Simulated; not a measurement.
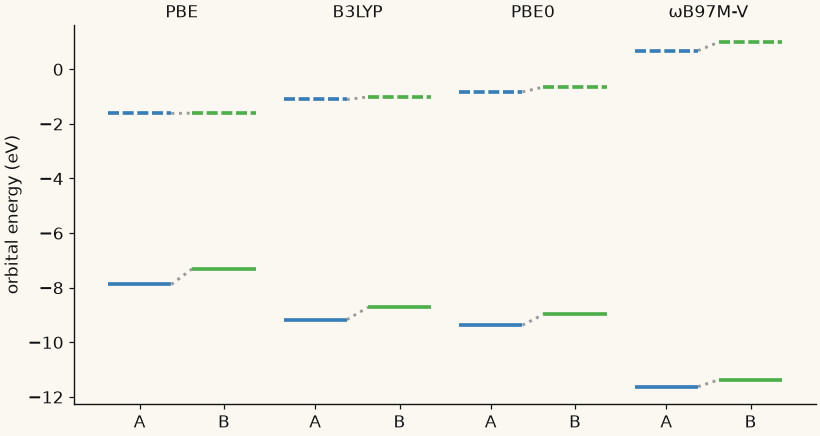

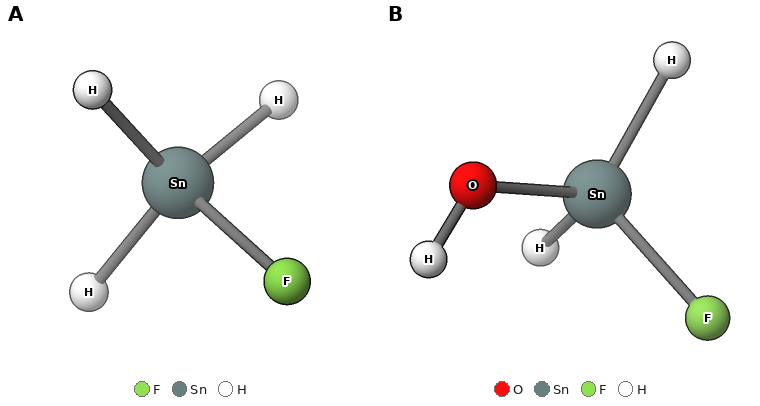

One change: A, SnH₃F (SMILES [F][SnH3]), becomes B, SnH₃OF (SMILES [OH][SnH2][F]). H on Sn is replaced by OH. HOMO (solid) and LUMO (dashed) computed in def2-TZVPP at PBE0-D4/def2-TZVP geometries, both minima by their frequencies, gas phase. Empty levels above zero depend strongly on the basis.

What does the change do to HOMO and LUMO?

Answer. PBE: the HOMO rises by 0.58 eV, the LUMO hardly moves, and the separation goes from 6.26 to 5.69 eV. B3LYP: the HOMO rises by 0.45 eV, the LUMO rises by 0.09 eV, and the separation goes from 8.06 to 7.70 eV. PBE0: the HOMO rises by 0.40 eV, the LUMO rises by 0.18 eV, and the separation goes from 8.54 to 8.32 eV. ωB97M-V: the HOMO rises by 0.26 eV, the LUMO rises by 0.31 eV, and the separation goes from 12.31 to 12.36 eV.

Do the functionals agree on the effect?

Answer. They agree on the direction for both levels; the HOMO shift lies between 0.26 and 0.58 eV and the LUMO shift between 0.01 and 0.31 eV, while the separations themselves differ by up to 6.7 eV between functionals.

Known limits of this run: core potentials past krypton; spin-orbit coupling is left out, and with Sn it can shift these values.
